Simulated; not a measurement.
Input file:

```
crystal:
  periodic: [false, false, false]
  atoms:
    - {symbol: Ga, position_ang: [1.089421, -2.379555, 2.650525]}
    - {symbol: H, position_ang: [1.734462, -1.403106, 3.667792]}
    - {symbol: Cl, position_ang: [2.316915, -3.588838, 1.353889]}
    - {symbol: Cl, position_ang: [-0.868322, -3.209374, 3.009388]}
    - {symbol: Sn, position_ang: [-0.272104, 0.663908, -0.677845]}
    - {symbol: C, position_ang: [0.396168, -0.663567, 0.921957]}
    - {symbol: C, position_ang: [0.266173, 2.655108, -0.105744]}
    - {symbol: C, position_ang: [-2.391887, 0.428070, -0.836003]}
    - {symbol: C, position_ang: [0.739426, 0.047809, -2.458656]}
    - {symbol: H, position_ang: [-0.128780, -0.346583, 1.824311]}
    - {symbol: H, position_ang: [0.102378, -1.660366, 0.586211]}
    - {symbol: H, position_ang: [1.477891, -0.539581, 0.991625]}
    - {symbol: H, position_ang: [1.346494, 2.732574, 0.022435]}
    - {symbol: H, position_ang: [-0.045482, 3.363462, -0.874628]}
    - {symbol: H, position_ang: [-0.219980, 2.923199, 0.833032]}
    - {symbol: H, position_ang: [-2.783352, 1.064500, -1.630764]}
    - {symbol: H, position_ang: [-2.872989, 0.704141, 0.102942]}
    - {symbol: H, position_ang: [-2.638212, -0.609462, -1.064261]}
    - {symbol: H, position_ang: [0.435411, 0.672324, -3.299781]}
    - {symbol: H, position_ang: [0.497639, -0.990651, -2.687556]}
    - {symbol: H, position_ang: [1.818628, 0.135986, -2.328863]}
basis:
  gaussian: {orbitals: def2-TZVPP}
hamiltonian: {xc: pbe0, dispersion: d4}
output: {orbitals: {seedname: orbitals}}
```

Command:

```sh
dft run in.yaml --threads 11 --pin off --events-out ev --progress --plain --max-ram 120832MiB --backend cuda --devices 0, --max-vram 75GiB
```

The reactant side of a reaction path; geometry: PBE0-D4/def2-TZVP; core potentials replace the inner electrons of Sn.

Level of theory: RKS PBE0-D4/def2-TZVPP.

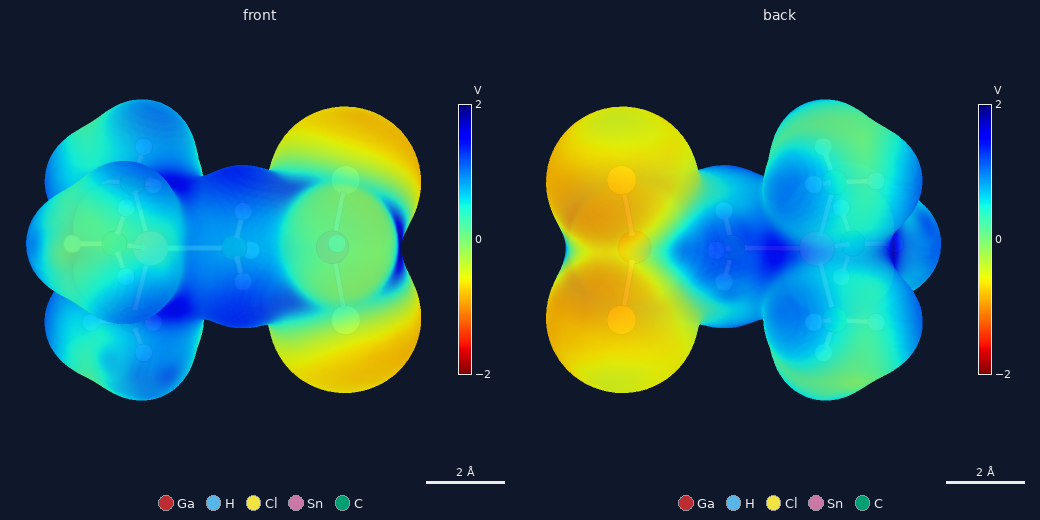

Cl$_{2}$GaH···C$_{4}$H$_{12}$Sn. The molecular electrostatic potential painted on the density surface at 0.002 e/bohr³, seen from the front and from behind; the colour scale runs from red (negative) to blue (positive).

### Where is the surface potential most negative and most positive?

The most negative region (about −1.0 V) lies over Cl3 and Cl4, the most positive (about +1.7 V) over Ga1 and Sn5.

Timing: the PBE0-D4/def2-TZVPP run behind this (21 atoms in its input) needed 1.9 s on one NVIDIA H100 GPU, with 11 threads of AMD EPYC 7R13. The host was shared, so the time is rough. The program was a development build.
